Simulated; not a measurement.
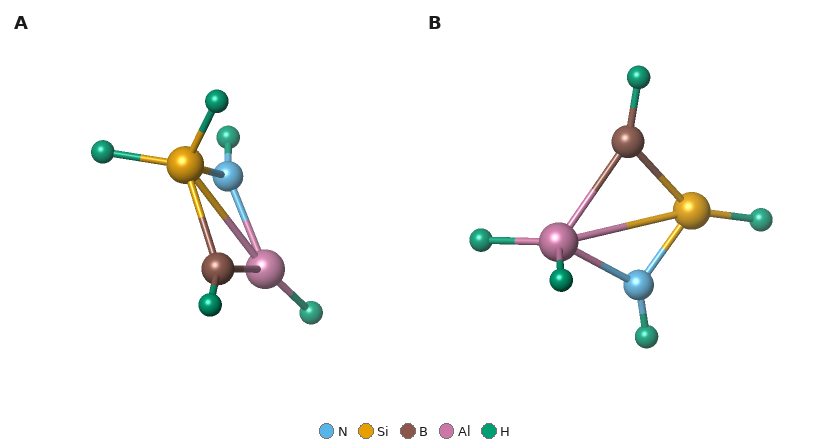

2 stationary structures of one formula. Geometries: PBE0-D4/def2-TZVP. Electronic energies: B3LYP-D4/def2-TZVPP, without zero-point energy. No frequency run is at hand to confirm each as a minimum. Each is one conformer, not always the lowest.

Which structure is the most stable?

Answer. A is lowest; B lies 27.7 kcal/mol above it.

Give E(B) − E(A) in kcal/mol at these levels too: PBE0-D4/def2-TZVPP; PBE-D4/def2-TZVPP; r2SCAN-D4/def2-TZVPP; B3LYP-D4/def2-TZVPP; PBE0-D4/def2-TZVP; RHF-CCSD(T) (frozen core)/def2-TZVPP; ωB97M-V/def2-TZVPP.

| level | E(B) − E(A) (kcal/mol) |
| --- | --- |
| PBE0-D4/def2-TZVPP | +29.5 |
| PBE-D4/def2-TZVPP | +26.8 |
| r2SCAN-D4/def2-TZVPP | +28.4 |
| B3LYP-D4/def2-TZVPP | +27.7 |
| PBE0-D4/def2-TZVP | +29.5 |
| RHF-CCSD(T) (frozen core)/def2-TZVPP | +28.1 |
| ωB97M-V/def2-TZVPP | +28.8 |

Cost: 14 timed runs behind this (inputs of 9 atoms) needed 2.8 s to 1.9 min of wall time each (median 7 s), on 2 threads of Arm Neoverse V1. The hosts were shared, so the times are rough. The program was a development build.
